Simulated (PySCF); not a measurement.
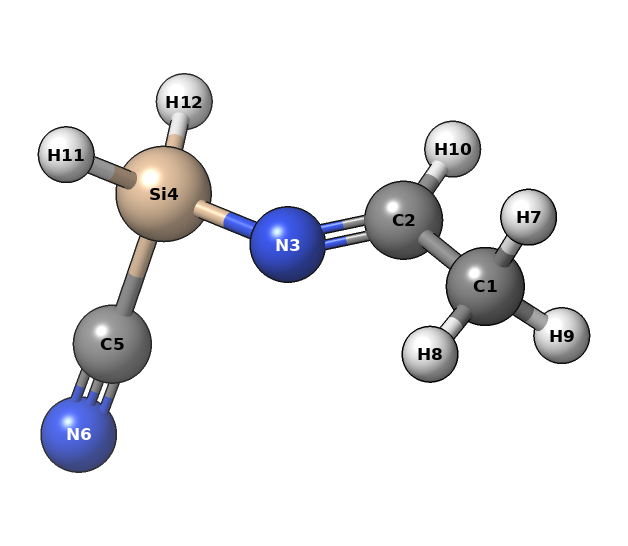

The geometry was computed by an optimisation with GFN2-xTB. No frequency run is at hand to confirm it as a minimum. Properties computed with B3LYP/pcJ-1 indirect spin-spin coupling, non-relativistic, gas phase (PySCF 2.14.0). Isotopes: 13C, 1H, 15N, 29Si.

Give the spin–spin coupling constants of these pairs, with the number of bonds between them: C2/N3, Si4/H12, Si4/C5, N3/H12, Si4/N6, C1/Si4, N6/H12, N6/H11.

| pair | bonds apart | J (Hz) |
| --- | --- | --- |
| C2, N3 | 1 | −14.1 |
| Si4, H12 | 1 | −234.1 |
| Si4, C5 | 1 | −85.3 |
| N3, H12 | 2 | −0.6 |
| Si4, N6 | 2 | −1.4 |
| C1, Si4 | 3 | −12.4 |
| N6, H12 | 3 | −1.0 |
| N6, H11 | 3 | −1.0 |

The geometry is semi-empirical. Around Si such bond lengths and angles can be off by a tenth of an ångström or more and by several degrees, and values that hang on the shape move with them.

Run time: the B3LYP/pcJ-1 indirect spin-spin coupling run behind this (12 atoms in its input) took 71 s on one thread of Arm Neoverse N1, with a peak memory of 0.92 GiB. The host was shared, so the time is rough.
